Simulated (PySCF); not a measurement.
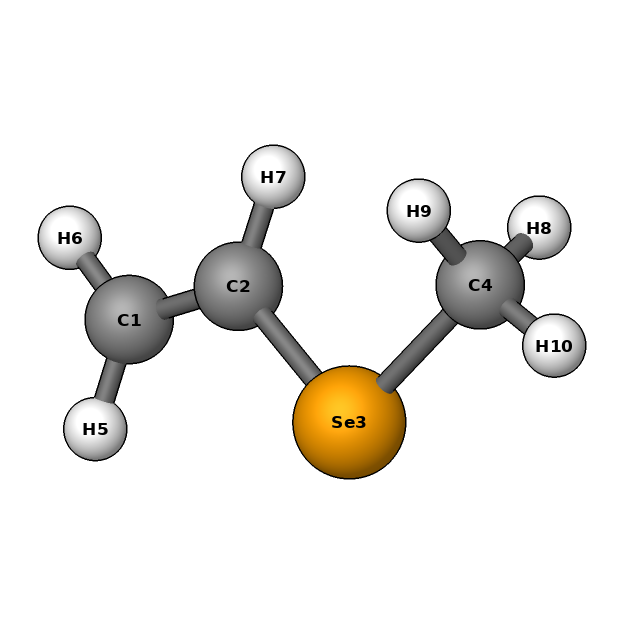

The questions are on isotropic NMR shieldings of the H atoms. The geometry was computed by an optimisation with GFN2-xTB. No frequency run is at hand to confirm it as a minimum. Level of theory: GIAO PBE0/pcSseg-1 NMR shielding, non-relativistic, gas phase (PySCF 2.14.0).

List the isotropic NMR shieldings of the H atoms.

```
atom  σ (ppm)
  H5    26.25
  H6    25.94
  H7    25.34
  H8    29.34
  H9    29.35
 H10    30.04
```

The geometry is semi-empirical. Around Se such bond lengths and angles can be off by a tenth of an ångström or more and by several degrees, and values that hang on the shape move with them.

The PBE0/pcSseg-1 NMR shielding run behind this (10 atoms in its input) took 14 s on one thread (processor not recorded).
